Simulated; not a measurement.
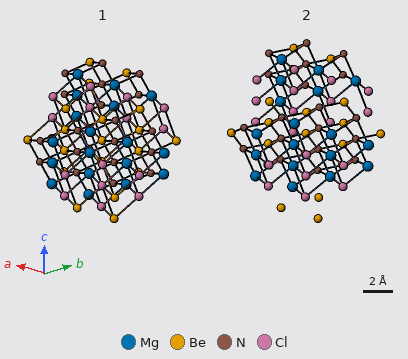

Two geometries of solid MgBeNCl (a generated structure, set up in R3m) (coarse preliminary run), drawn at one scale. One is the start of a relaxation, the other its converged end. Style: ball-and-stick. Shown: the atoms within 5.8 Å of the atom that moves most (axes of the conventional cell (3 times the calculation's cell)), from a free direction. Lengths and directions refer to the drawn axes.

The calculation used DFT PBEsol, scalar-relativistic, plane waves, PAW. Settings: plane-wave cutoff 420 eV; k-point mesh 9 × 9 × 9; occupations gaussian; smearing width 0.1 eV; no spin polarisation; cell and atoms relaxed; force threshold 0.05 eV/Å; at most 80 steps.

> Which one is relaxed?

Structure 2 is the relaxed one. The energy falls by 0.794 eV per cell of the calculation in 9 accepted moves (11 points after the start). Largest force component: 3.6 eV/Å at the start, 0.0057 eV/Å at the end. The pressure goes from 7.13 to 0.07 GPa. At 2 points the geometry stayed and the basis and grid were re-selected for the new cell (energy shift of 13.3 meV per cell of the calculation at most each time). The Be atom moves most relative to the cell: 0.36 Å along −c. By element the largest moves are Be 0.36 Å, Cl 0.23 Å, N 0.23 Å, Mg 0.10 Å. Cell: a = b 3.030 → 3.043 Å (+0.4 %), c 16.428 → 18.095 Å (+10.2 %). Volume +11.1 %. Some distances before and after: Be–Cl 2.521 → 3.130 Å, Mg–N 1.977 → 2.214 Å, Be–N 1.977 → 1.808 Å, Cl–Mg 2.521 → 2.421 Å. Among the angles between lasting bonds that change: Mg–N–Be 180.0° → 156.2°, Be–N–Be 100.0° → 114.6°, N–Be–N 100.0° → 114.6°. The space group stays R3m (No. 160). The run took of the order of 2.2 core-minutes on a shared host.
